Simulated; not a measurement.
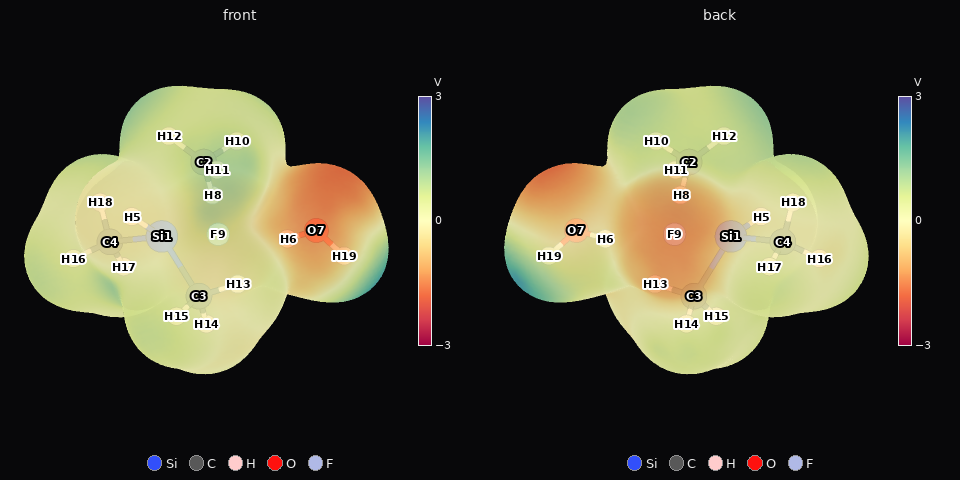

*C₂H₇Si···CH₄···H₂O···F. The electrostatic potential painted on the density surface at 0.002 e/bohr³, seen from the front and from behind; the colour scale runs from red (negative) to blue (positive).*

A transition-state structure; geometry: PBE0-D4/def2-TZVP.

These are results of RKS PBE0-D4/def2-TZVPP, not measurements.

Input file:

```
crystal:
  periodic: [false, false, false]
  atoms:
    - {symbol: Si, position_ang: [-0.471681, -0.393303, -0.669233]}
    - {symbol: C, position_ang: [1.285980, 0.774956, -1.007592]}
    - {symbol: C, position_ang: [-1.737767, 0.362886, 0.457702]}
    - {symbol: C, position_ang: [-0.298338, -2.236829, -0.824273]}
    - {symbol: H, position_ang: [-0.859824, 0.053302, -2.048290]}
    - {symbol: H, position_ang: [0.847637, 0.993292, 2.016161]}
    - {symbol: O, position_ang: [0.919395, 1.957269, 2.092582]}
    - {symbol: H, position_ang: [1.121986, 0.090667, 0.046277]}
    - {symbol: F, position_ang: [0.752858, -0.580582, 1.073615]}
    - {symbol: H, position_ang: [2.194525, 1.079248, -0.469252]}
    - {symbol: H, position_ang: [0.721973, 1.689489, -1.179854]}
    - {symbol: H, position_ang: [1.587104, 0.304419, -1.940673]}
    - {symbol: H, position_ang: [-1.414601, 1.362069, 0.761958]}
    - {symbol: H, position_ang: [-1.854480, -0.235250, 1.362142]}
    - {symbol: H, position_ang: [-2.697485, 0.449849, -0.056797]}
    - {symbol: H, position_ang: [-1.110269, -2.624234, -1.445391]}
    - {symbol: H, position_ang: [-0.310470, -2.720998, 0.151502]}
    - {symbol: H, position_ang: [0.643463, -2.492916, -1.317547]}
    - {symbol: H, position_ang: [0.679894, 2.166765, 2.996965]}
basis:
  gaussian: {orbitals: def2-TZVPP}
hamiltonian: {xc: pbe0, dispersion: d4}
output: {orbitals: {seedname: orbitals}}
```

Command:

```sh
dft run in.yaml --threads 4 --pin off --events-out ev --progress --plain --max-ram 46080MiB --backend cuda --devices 0, --max-vram 37GiB
```

Q: Describe the electrostatic potential map.

A: The most negative region (about −1.7 V) lies over O7, the most positive (about +2.0 V) over H19. O7 is a likely acceptor of a hydrogen bond.

Time and hardware: the PBE0-D4/def2-TZVPP run behind this (19 atoms in its input) took 2.7 s of wall time on one NVIDIA H100 GPU, with 4 threads of AMD EPYC 7R13. The host and GPU were shared, and the program was a development build.
